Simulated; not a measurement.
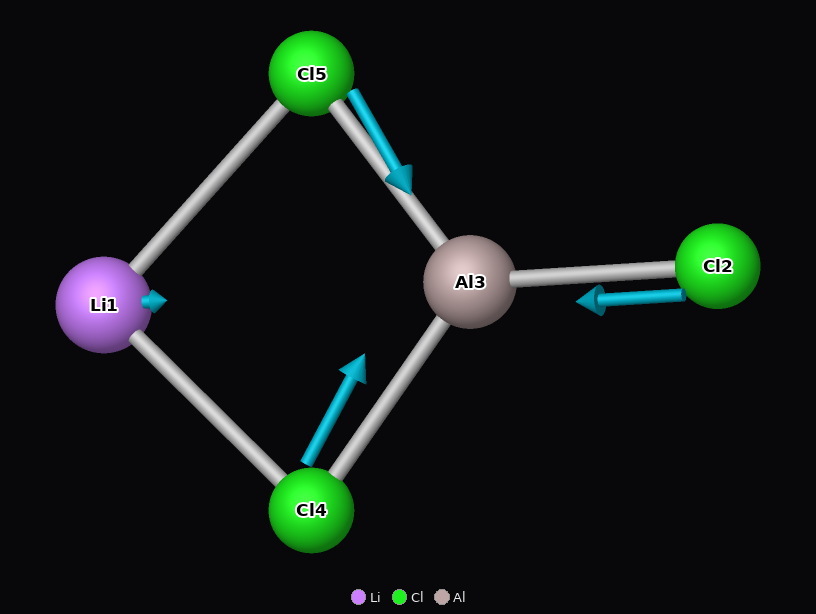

The arrows show one normal mode. Charge +1, singlet. Harmonic vibrations computed with RKS PBE0-D4/def2-TZVP at a stationary point of the same level.

**Describe the motion.**

Mostly in-phase stretching of 3 Al–Cl bonds.

**At what wavenumber does it lie?**

381 cm⁻¹; it is mode 7 of 9 counted from the lowest.

A run of the PBE0-D4/def2-TZVP vibrational analysis behind this (5 atoms in its input) took 49 s on 4 threads of Arm Neoverse V2. The host was shared with other jobs. The program was a development build.
